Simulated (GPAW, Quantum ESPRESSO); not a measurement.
# NaCl (Fm-3m): the Cl K absorption edge, part 3 of 4

Do two independent programs agree on the Cl K edge of NaCl (Fm-3m)? The same cell and functional are run with XSpectra and with GPAW.

Quantum ESPRESSO 7.5 and GPAW 26.7.0; core-hole supercells, plane-wave PAW PBE.

So far. Step 8 (Spectrum with FCH, Cl atom 1 (Quantum ESPRESSO)): The hole costs E(hole) − E(ground) = 2831.28 eV, and the lowest empty level of the hole cell lies at 6.02 eV, which puts the zero at 2837.30 eV. One term is added: -17.92 eV, since the hole is spin-paired here and a spin-polarised one costs that much less in the free atom (computed apart). The photon energy is then 2819.38 eV. The functional and the charged cell's background leave an error of a few eV in such absolute values.

The database entry behind the starting cell differs from later determinations by our own check (an axis about 0.4 % short against later determinations), so it need not match the best structure at ambient conditions.

### 9. Another broadening

Level of this step: X-ray absorption near-edge structure, plane-wave PAW PBE, one-electron final states by a Lanczos continued fraction (Quantum ESPRESSO).

The final state's lifetime shortens with energy, so measured features broaden above the edge; the saved Lanczos coefficients are redrawn with a width that grows.

xspectra_plot.in

```
&input_xspectra
   calculation='xanes_dipole', edge='K'
   prefix='x', outdir='tmp', xiabs=1, xe0=3.7486
   xonly_plot=.true., x_save_file='xanes.sav'
   xniter=3000, xcheck_conv=20, xerror=0.005
   xcoordcrys=.false., xepsilon(1)=1, xepsilon(2)=0, xepsilon(3)=0
/
&plot
   xnepoint=413, xemin=-10, xemax=45, terminator=.true., cut_occ_states=.true.
   gamma_mode='variable', gamma_energy(1)=4, gamma_energy(2)=25, gamma_value(1)=0.32, gamma_value(2)=2.5
/
&pseudos
   filecore='../Cl.wfc'
/
&cut_occ
   cut_desmooth=0.1, cut_stepl=0.05, cut_stepu=0.05, cut_ierror=1e-5
/
4 4 4 0 0 0
```

Launch:

```sh
> OMP_NUM_THREADS=1 xspectra.x -in xspectra_plot.in > xspectra_plot.out
```

Numbers of over 12 decimals in the logs are rounded to 6 here.

Output:

```text
     [... banner and references ...]
Reading input_file
     -------------------------------------------------------------------------

     calculation: xanes_dipole

     xonly_plot: TRUE
        => only the spectrum plot

     main plot parameters:
        cut_occ_states: TRUE
        gamma_mode:  variable
        -> first, constant up to point ( 4.00, 0.32) [eV]
        -> then, linear up to point (25.00, 2.50) [eV]
        -> finally, constant up to xemax
        xemin [eV]: -10.00
        xemax [eV]:  45.00
        xnepoint:  413
[...]
xemin [eV]: -10.00
        xemax [eV]:  45.00
        xnepoint:  413
        energy-dependent broadening parameter:
         -> first, constant up to point ( 4.00, 0.32) [eV]
         -> then, linear up to point (25.00, 2.50) [eV]
         -> finally, constant up to xemax
        Core level energy [eV]:  -2822.
         (from electron binding energy of neutral atoms in X-ray data booklet)

     Cross-section successfully written in xanes.dat

     -------------------------------------------------------------------------
                                END JOB XSpectra
     -------------------------------------------------------------------------
[key lines of the parts left out:]
Fermi level [eV]:   1.4771
```

The job ended after 4.4 s (1 MPI rank of Intel Xeon at 2.50GHz (Skylake/Cascade Lake), shared host; peak memory 0.04 GiB).

With a Lorentzian half width 0.32 eV up to 4 eV, rising linearly to 2.5 eV at 25 eV (counted from xe0, 2.3 eV below the zero used here), the maxima are 4.7 eV (2.08) and 13.0 eV (1.29).

### 10. Supercell with XCH, Cl atom 1 (Quantum ESPRESSO)

The holes are 5.6 Å apart. The excited electron is kept in the cell, where it fills the lowest empty states and screens the hole.

Changed against the first core-hole run: core hole to XCH.

scf.in

```
&control
   calculation='scf', prefix='x', pseudo_dir='../pp', outdir='tmp', tprnfor=.true.
/
&system
   ibrav=0, nat=8, ntyp=3, nbnd=40
   ecutwfc=62, ecutrho=360
   occupations='smearing', smearing='gaussian', degauss=0.003
/
&electrons
   conv_thr=8.0e-08, electron_maxstep=120
   mixing_beta=0.5
/
ATOMIC_SPECIES
Cl0 1.0 Cl.pbe-nl-kjpaw-1sch.UPF
Cl 1.0 Cl.pbe-nl-kjpaw.UPF
Na 1.0 Na.pbe-spnl-kjpaw.UPF
CELL_PARAMETERS angstrom
  0.00000000 -5.62000000 0.00000000
  -5.62000000 0.00000000 0.00000000
  0.00000000 0.00000000 -5.62000000
ATOMIC_POSITIONS crystal
Cl0  0.50000000 0.50000000 0.50000000
Cl   0.00000000 0.50000000 0.00000000
Cl   0.50000000 0.00000000 0.00000000
Cl   0.00000000 0.00000000 0.50000000
Na   0.00000000 0.00000000 0.00000000
Na   0.50000000 0.00000000 0.50000000
Na   0.00000000 0.50000000 0.50000000
Na   0.50000000 0.50000000 0.00000000
K_POINTS automatic
3 3 3 0 0 0
```

Launch:

```sh
> OMP_NUM_THREADS=1 mpirun --oversubscribe --bind-to none -np 4 pw.x -nk 4 -in scf.in > scf.out
```

Output:

```text
     [... banner and references ...]
[banner, memory and clock lines left out]
using ibrav=0 with symmetry is DISCOURAGED, use correct ibrav instead

     G-vector sticks info

     bravais-lattice index     =            0
     lattice parameter (alat)  =      10.6203  a.u.
     unit-cell volume          =    1197.8586 (a.u.)^3
     number of atoms/cell      =            8
     number of atomic types    =            3
     number of electrons       =        65.00
     number of Kohn-Sham states=           40
     kinetic-energy cutoff     =      62.0000  Ry
     charge density cutoff     =     360.0000  Ry
     scf convergence threshold =      8.0E-08
     mixing beta               =       0.5000
     number of iterations used =            8  plain     mixing
     Exchange-correlation= SLA  PW   PBX  PBC
                           (   1   4   3   4   0   0   0)

     celldm(1)=  10.620261  celldm(2)=   0.000000  celldm(3)=   0.000000
     celldm(4)=   0.000000  celldm(5)=   0.000000  celldm(6)=   0.000000

     crystal axes: (cart. coord. in units of alat)
               a(1) = (   0.000000  -1.000000   0.000000 )
               a(2) = (  -1.000000   0.000000   0.000000 )
               a(3) = (   0.000000   0.000000  -1.000000 )

     reciprocal axes: (cart. coord. in units 2 pi/alat)
               b(1) = ( -0.000000 -1.000000 -0.000000 )
               b(2) = ( -1.000000 -0.000000 -0.000000 )
               b(3) = ( -0.000000 -0.000000 -1.000000 )

     PseudoPot. #1 for Cl:     Pseudo is Projector augmented-wave + core cor, Zval =  8.0

     PseudoPot. #2 for Cl:     Pseudo is Projector augmented-wave + core cor, Zval =  7.0

[...]
estimated scf accuracy    <       0.00000018 Ry

     iteration #  7     ecut=    62.00 Ry     beta= 0.50
     Davidson diagonalization with overlap
     ethr =  2.83E-10,  avg # of iterations =  4.5

     End of self-consistent calculation

          k =-0.0000-0.0000-0.0000 (  9843 PWs)   bands (ev):

   -47.7804 -47.7796 -47.7796 -47.2034 -19.7713 -19.7713 -19.7713 -19.6667
   -19.6667 -19.6667 -19.6651 -19.6651 -19.6651 -19.1200 -19.1200 -19.1200
   -17.1386 -11.1418 -10.8405 -10.8405  -4.3634  -4.3634  -4.3634   0.0266
     0.0266   0.0266   0.7860   0.7860   0.7860   1.2691   1.2691   1.2691
     5.6958   8.3396   8.3396   8.7898   8.8574   8.8574   8.8575  11.6010

     [... bands of 3 further k-points ...]

     the Fermi energy is     7.4452 ev

!    total energy              =    -756.19571725 Ry
     total all-electron energy =     -4783.916575 Ry
     estimated scf accuracy    <       0.00000003 Ry
     smearing contrib. (-TS)   =      -0.00074817 Ry
     internal energy E=F+TS    =    -756.19496908 Ry

     The total energy is F=E-TS. E is the sum of the following terms:
     one-electron contribution =    -326.42633419 Ry
     hartree contribution      =     190.57045948 Ry
     xc contribution           =     -87.85061996 Ry
     ewald contribution        =    -284.36158603 Ry
     one-center paw contrib.   =    -248.12688838 Ry

     convergence has been achieved in   7 iterations

     Forces acting on atoms (cartesian axes, Ry/au):

     atom    1 type  1   force =    -0.00000000   -0.00000000   -0.00000000
     atom    2 type  2   force =    -0.00000000   -0.00000000   -0.00000000
     atom    3 type  2   force =    -0.00000000   -0.00000000   -0.00000000
[...]
atom    7 type  3   force =    -0.00000000   -0.00000000   -0.00000000
     atom    8 type  3   force =    -0.00000000   -0.00000000   -0.00000000

     Total force =     0.000000     Total SCF correction =     0.000000

     XML data file, charge density, pseudopotentials, collected wavefunctions
```

Elapsed: 51 s, on 4 MPI ranks; peak memory 0.18 GiB; 2.2 min of CPU time.

Energy with the hole: -65088.501 eV, cores included.

### 11. Excitation energy, Cl atom 1 (Quantum ESPRESSO)

With the excited electron kept in the cell the system stays neutral, and the energy difference is an excitation energy by itself. In a small cell that electron takes up a good share of the lowest empty band, or all of one, which shifts the value from the true onset.

The total-energy difference is 2838.41 eV. With the free-atom term of -17.92 eV for this edge, the photon energy is 2820.49 eV.

### 12. Ground state of the crystal (GPAW)

The second program starts from its own ground state, on the same cell and functional.

scf.py

```python
import numpy as np
from ase import Atoms
from ase.parallel import parprint, paropen
from gpaw import GPAW, PW, FermiDirac, Mixer, MixerDif, setup_paths
from gpaw.test import gen
setup_paths.insert(0, '.')
gen('Cl', name='nch1s', xcname='PBE', corehole=(1, 0, 0), write_xml=True)
from gpaw.mpi import world
world.barrier()

atoms = Atoms('ClNa',
    cell=[[0, 2.81, 2.81],
     [2.81, 0, 2.81],
     [2.81, 2.81, 0]],
    scaled_positions=[[0.5, 0.5, 0.5],
     [0, 0, 0]],
    pbc=True)
atoms.calc = calc = GPAW(legacy_gpaw=True, mode=PW(500, force_complex_dtype=True), xc='PBE', setups={0: 'nch1s'},
    kpts={'size': (8, 8, 8), 'gamma': True}, occupations=FermiDirac(0.05),
    charge=0, mixer=Mixer(0.1, 5, 50), maxiter=150,
    convergence={'density': 0.0001, 'eigenstates': 1e-6}, txt='scf.txt')
energy = atoms.get_potential_energy() + calc.get_reference_energy()
ef = calc.get_fermi_level()
out = dict(energy=energy, fermi=ef, forces=atoms.get_forces().tolist())
parprint(f'all-electron energy {energy:.4f} eV, Fermi level {ef:.4f} eV')
ev = np.array([[calc.get_eigenvalues(k, s) for k in range(len(calc.get_ibz_k_points()))] for s in range(calc.get_number_of_spins())])
out['homo'], out['lumo'], out['counts'] = ev[ev < ef].max(), ev[ev > ef].min(), sorted(set((ev < ef).sum((0, 2)).tolist()))
out['filled'] = (ev[:, 0] < ef).sum(1).tolist()
import json
with paropen('out.json', 'w') as f:
    json.dump(out, f)
```

Launch:

```sh
> OMP_NUM_THREADS=1 mpirun -n 4 gpaw python scf.py
```

Output:

```text
Input parameters:
  convergence: {density: 0.0001,
                eigenstates: 1e-06}
  kpts: {gamma: True,
         size: (8, 8, 8)}
  maxiter: 150
  mixer: {backend: pulay,
          beta: 0.1,
          method: separate,
          nmaxold: 5,
          weight: 50}
  mode: {ecut: 500.0,
         force_complex_dtype: True,
         name: pw}
  occupations: {fixmagmom: False,
                name: fermi-dirac,
[...]
--------------------------------
3s(2) :    -0.760286     1.142313
*s    :     0.239714
3p(5) :    -0.315843     1.009618
*p    :     0.684157
*d    :     0.000000
--------------------------------

Diagonalizing with gridspacing h=0.050

state   all-electron     PAW
-------------------------------
3s:      -0.760286    -0.760986
3p:      -0.315843    -0.316518
*d:                    0.045488
*f:                    0.075580
-------------------------------
all-electron energy -16980.3165 eV, Fermi level 1.5502 eV
[key lines of the parts left out:]
Converged after 10 iterations.
Dipole moment: (-0.000000, 0.000000, 0.000000) |e|*Ang
Free energy:     -6.756269
Fermi level: 1.55024
```

The mesh shows a gap of 5.16 eV, so the hole is first treated in a charged cell, without the excited electron.

### 13. Spectrum without a core hole, Cl atom 1 (GPAW)

Without a hole the spectrum is the empty density of states of the right symmetry on the absorber, weighted by matrix elements. It needs only the small cell and serves as the baseline. The data set with a hole of occupation 0 only carries the core orbital.

xas.py

```python
import numpy as np
from ase import Atoms
from ase.parallel import parprint, paropen
from gpaw import GPAW, PW, FermiDirac, Mixer, MixerDif, setup_paths
from gpaw.test import gen
setup_paths.insert(0, '.')
gen('Cl', name='nch1s', xcname='PBE', corehole=(1, 0, 0), write_xml=True)
from gpaw.mpi import world
world.barrier()

atoms = Atoms('ClNa',
    cell=[[0, 2.81, 2.81],
     [2.81, 0, 2.81],
     [2.81, 2.81, 0]],
    scaled_positions=[[0.5, 0.5, 0.5],
     [0, 0, 0]],
    pbc=True)
atoms.calc = calc = GPAW(legacy_gpaw=True, mode=PW(500, force_complex_dtype=True), xc='PBE', setups={0: 'nch1s'},
    kpts={'size': (8, 8, 8), 'gamma': True}, occupations=FermiDirac(0.02),
    charge=0, mixer=Mixer(0.1, 5, 50), maxiter=150,
    convergence={'density': 0.0001, 'eigenstates': 1e-6}, txt='scf.txt')
energy = atoms.get_potential_energy() + calc.get_reference_energy()
ef = calc.get_fermi_level()
out = dict(energy=energy, fermi=ef, forces=atoms.get_forces().tolist())
parprint(f'all-electron energy {energy:.4f} eV, Fermi level {ef:.4f} eV')
ev = np.array([[calc.get_eigenvalues(k, s) for k in range(len(calc.get_ibz_k_points()))] for s in range(calc.get_number_of_spins())])
out['homo'], out['lumo'], out['counts'] = ev[ev < ef].max(), ev[ev > ef].min(), sorted(set((ev < ef).sum((0, 2)).tolist()))
out['filled'] = (ev[:, 0] < ef).sum(1).tolist()

from ase.units import Ha
from gpaw.xas import dipole_matrix_elements
nb = int(calc.get_number_of_electrons() / 2) + 30
top = nb
nscf = calc.fixed_density(kpts={'size': (7, 7, 7), 'gamma': True},
    convergence={'eigenstates': 1.0}, txt='nscf.txt')
nscf.diagonalize_full_hamiltonian(nbands=nb)
cell = atoms.cell.array
ops = [cell.T @ U.T @ np.linalg.inv(cell.T) for U in nscf.wfs.kd.symmetry.op_scc]
filled = [7]  # bands filled in the ground state, by spin
E = np.arange(-25, 34, 0.1)
fwhm = np.interp(E, [4, 25], [0.9, 3.5])
Y, X, zero, highest = 0, 0, 1e9, 1e9
for spin in range(nscf.get_number_of_spins()):
    wfs = nscf.wfs
    mine = wfs.bd.get_slice()  # this rank's bands
    A = dipole_matrix_elements(wfs.setups[0])
    eps = np.zeros((wfs.kd.nibzkpts, nb))
    d = np.zeros((3, A.shape[1], wfs.kd.nibzkpts, nb), complex)
    for kpt in wfs.kpt_u:
        if kpt.s == spin and 0 in kpt.P_ani:
            eps[kpt.k, mine] = kpt.eps_n * Ha
            d[:, :, kpt.k, mine] = (kpt.weight * wfs.nspins / 2) ** 0.5 * np.inner(A, kpt.P_ani[0])
    world.sum(eps)
    world.sum(d)
    T = np.einsum('amkn,bmkn->abkn', d, d.conj()).real
    T = sum(np.einsum('ai,ijkn,bj->abkn', R, T, R) for R in ops) / len(ops)
    empty = np.ones_like(eps, bool) & (np.arange(nb) >= filled[spin])
    zero, highest = min(zero, eps[empty].min()), min(highest, eps[:, top - 1].min())
    lines = [(eps, T, empty)] if spin == 0 else lines + [(eps, T, empty)]
for eps, T, empty in lines:
    f = np.einsum('aakn->akn', T).reshape(3, -1)
    x = eps.ravel() - zero
    w = np.interp(x, E, fwhm) / 2.35482
    g = np.exp(-0.5 * ((E[:, None] - x) / w) ** 2) / (w * (2 * np.pi) ** 0.5)
    Y = Y + (f * empty.ravel()) @ g.T
    X = X + (f * ~empty.ravel()) @ g.T
out.update(E=E.round(2).tolist(), xas=Y.tolist(), xes=X.tolist(), zero=zero, valid=highest - zero, nk=len(eps), nb=nb)
for i in range(0, len(E), 10):
    parprint(f'{E[i]:7.2f}', *(f'{v:10.3e}' for v in Y[:, i]))
import json
with paropen('out.json', 'w') as f:
    json.dump(out, f)
```

Launch:

```sh
> OMP_NUM_THREADS=1 mpirun -n 4 gpaw python xas.py
```

Output:

```text
Input parameters:
  convergence: {density: 0.0001,
                eigenstates: 1e-06}
  kpts: {gamma: True,
         size: (8, 8, 8)}
  maxiter: 150
  mixer: {backend: pulay,
          beta: 0.1,
          method: separate,
          nmaxold: 5,
          weight: 50}
  mode: {ecut: 500.0,
         force_complex_dtype: True,
         name: pw}
  occupations: {fixmagmom: False,
                name: fermi-dirac,
[...]
*p    :     0.684157
*d    :     0.000000
--------------------------------

Diagonalizing with gridspacing h=0.050

state   all-electron     PAW
-------------------------------
3s:      -0.760286    -0.760986
3p:      -0.315843    -0.316518
*d:                    0.045488
*f:                    0.075580
-------------------------------
all-electron energy -16980.3165 eV, Fermi level 1.5502 eV
[...]
32.00  1.848e-06  1.848e-06  1.848e-06
  33.00  1.853e-06  1.853e-06  1.853e-06
[key lines of the parts left out:]
Converged after 10 iterations.
Dipole moment: (-0.000000, 0.000000, 0.000000) |e|*Ang
Free energy:     -6.756269
Fermi level: 1.55024
```

The Cl K spectrum, Cl atom 1, no core hole (energy from the lowest empty level; intensity scaled to a mean of 1 over the first 20 eV):

```csv
E (eV),intensity
-2.0,0.00
-0.5,0.00
1.0,0.12
2.5,0.77
4.0,1.53
5.5,1.95
7.0,0.63
8.5,0.73
10.0,0.71
11.5,0.88
13.0,1.48
14.5,1.54
16.0,1.14
17.5,0.80
19.0,0.73
20.5,0.66
22.0,0.73
23.5,0.81
25.0,0.86
26.5,0.90
28.0,0.97
29.5,0.97
31.0,0.90
```

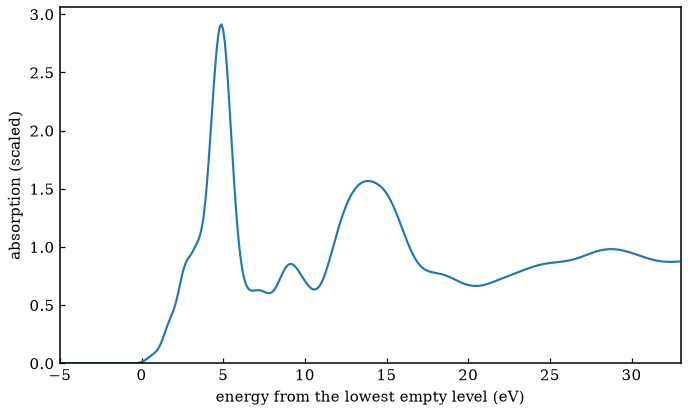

The Cl K edge, Cl atom 1, no core hole: main maxima at 4.9, 9.1 and 13.9 eV.

Main maxima below 24 eV (height): 4.9 eV (2.91), 9.1 eV (0.85) and 13.9 eV (1.57). 

The same matrix elements for filled bands give the Cl K emission of Cl atom 1 (ground-state approximation; energy from the lowest empty level, largest value 1):

```
E (eV)  emission
 -24.0      0.00
 -22.5      0.00
 -21.0      0.00
 -19.5      0.00
 -18.0      0.00
 -16.5      0.00
 -15.0      0.00
 -13.5      0.00
 -12.0      0.00
 -10.5      0.00
  -9.0      0.00
  -7.5      0.06
  -6.0      0.83
  -4.5      0.04
  -3.0      0.00
  -1.5      0.00
   0.0      0.00
   1.5      0.00
   3.0      0.00
```

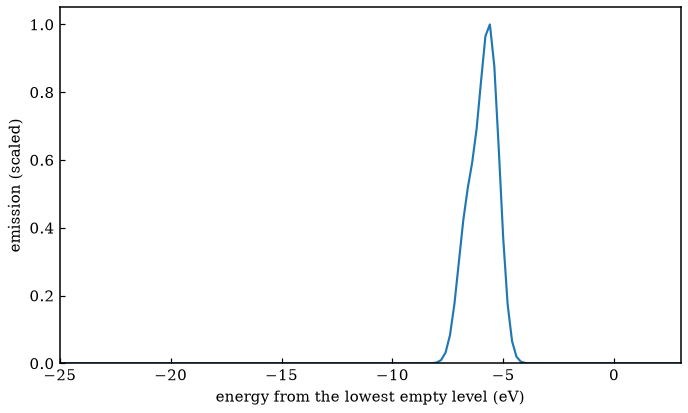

X-ray emission from the filled bands.

Emission maxima: -5.6 eV (1.00).

### 14. Supercell without a hole, the energy reference (GPAW)

Total energies of two programs can't be mixed, so the cell and mesh of GPAW's hole run get a reference energy of their own.

scf.py, as its differences from that of step 12:

```diff
@@ -10,11 +10,17 @@
 
-atoms = Atoms('ClNa',
-    cell=[[0, 2.81, 2.81],
-     [2.81, 0, 2.81],
-     [2.81, 2.81, 0]],
+atoms = Atoms('Cl4Na4',
+    cell=[[0, -5.62, 0],
+     [-5.62, 0, 0],
+     [0, 0, -5.62]],
     scaled_positions=[[0.5, 0.5, 0.5],
-     [0, 0, 0]],
+     [0, 0.5, 0],
+     [0.5, 0, 0],
+     [0, 0, 0.5],
+     [0, 0, 0],
+     [0.5, 0, 0.5],
+     [0, 0.5, 0.5],
+     [0.5, 0.5, 0]],
     pbc=True)
 atoms.calc = calc = GPAW(legacy_gpaw=True, mode=PW(500, force_complex_dtype=True), xc='PBE', setups={0: 'nch1s'},
-    kpts={'size': (8, 8, 8), 'gamma': True}, occupations=FermiDirac(0.05),
+    kpts={'size': (3, 3, 3), 'gamma': True}, occupations=FermiDirac(0.02),
     charge=0, mixer=Mixer(0.1, 5, 50), maxiter=150,
```

Launch:

```sh
> OMP_NUM_THREADS=1 mpirun -n 4 gpaw python scf.py
```

Output:

```text
Input parameters:
  convergence: {density: 0.0001,
                eigenstates: 1e-06}
  kpts: {gamma: True,
         size: (3, 3, 3)}
  maxiter: 150
  mixer: {backend: pulay,
          beta: 0.1,
          method: separate,
          nmaxold: 5,
          weight: 50}
  mode: {ecut: 500.0,
         force_complex_dtype: True,
         name: pw}
  occupations: {fixmagmom: False,
                name: fermi-dirac,
[...]
--------------------------------
3s(2) :    -0.760286     1.142313
*s    :     0.239714
3p(5) :    -0.315843     1.009618
*p    :     0.684157
*d    :     0.000000
--------------------------------

Diagonalizing with gridspacing h=0.050

state   all-electron     PAW
-------------------------------
3s:      -0.760286    -0.760986
3p:      -0.315843    -0.316518
*d:                    0.045488
*f:                    0.075580
-------------------------------
all-electron energy -67921.2654 eV, Fermi level 1.5503 eV
[key lines of the parts left out:]
Converged after 11 iterations.
Dipole moment: (0.000000, 0.000000, 0.000000) |e|*Ang
Free energy:    -27.025481
Fermi level: 1.55032
```

Reference energy: -67921.265 eV with the cores included.

(Continued in part 4 of 4.)

[Banner, clock and machine lines of the logs are left out without a mark of their own.]

[Logs are printed without paths, hosts, clocks, repeated set-up lines and the standing remarks that a program may print on its own settings, such as how far it seeks lower states.]

[Hosts, paths, dates, database ids (printed as entryN), source tags and the programs' standing remarks are cut or masked in the printed files.]

[Lists of maxima count a maximum above −3 eV only where it reaches 4 % of the highest in the window and stands out from its surroundings by 2 % of it (1.5 % where it reaches 55 %); shoulders and weaker maxima are passed over, and of the rest the first, up to two pre-edge ones and the few strongest are named.]
